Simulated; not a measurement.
# Ligand exchange: CBrF3 + C2H6MgO → CHF3O + C2H5BrMg

Species: CBrF3 (bromofluoroform) `FC(F)(F)Br`, singlet; C2H6MgO `C[CH2][Mg][OH]`, singlet; CHF3O `OC(F)(F)F`, singlet; C2H5BrMg `C[CH2][Mg][Br]`, singlet. The partners trade Br for OH: C–Br and Mg–OH bonds give way to C–OH and Mg–Br.

Shapes, held fixed at every level: PBE0-D4/def2-TZVP. Programs: an electronic-structure code. The zero-point and thermal change to 298 K, harmonic and unscaled (PBE0-D4/def2-TZVP), is +6.9 kJ/mol.

| level | kind | ΔH(298 K) (kJ/mol) | less CCSD(T)/def2-TZVPP |
| --- | --- | --- | --- |
| HF/def2-SVP | Hartree–Fock | -206.7 | -62.3 |
| HF/def2-TZVPP | Hartree–Fock | -190.0 | -45.6 |
| PBE-D4/def2-TZVPP | GGA | -129.1 | +15.3 |
| B3LYP-D4/def2-TZVPP | global hybrid | -134.3 | +10.1 |
| PBE0-D4/def2-TZVPP | global hybrid | -149.0 | -4.6 |
| wB97M-V/def2-TZVPP | range-separated hybrid | -143.4 | +1.0 |
| MP2/def2-TZVPP | perturbation theory | -137.9 | +6.5 |
| CCSD(T)/def2-TZVPP | coupled cluster or CI | -144.4 | 0.0 |

The highest level, CCSD(T)/def2-TZVPP, gives ΔH(298 K) = -144.4 kJ/mol; the levels span -206.7 to -129.1. The column of differences is taken from that level and isn't an error. No measured value is set beside it here. Relativity is left out for Br. Outer-core shells of Br, Mg are correlated, in sets that cover them unevenly.

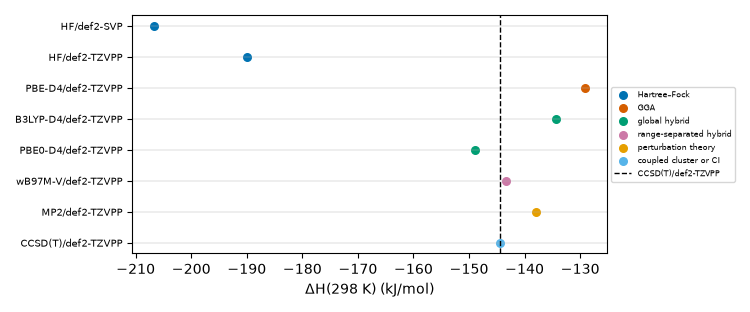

The values of the table, level by level.

Cost: 28 timed runs behind this (inputs of 5 to 10 atoms) took 1.1 s to 1.7 min of wall time each (median 3.6 s), on 2 to 4 threads of various Arm Neoverse and Intel Xeon processors (where recorded). Of these: PBE-D4/def2-TZVPP single point (4 runs), 1.1 to 1.9 s each; PBE0-D4/def2-TZVP vibrational analysis (4 runs), 26 s to 1.7 min each. This isn't a like-for-like benchmark. Some hosts were shared with other jobs. The program was a development build.
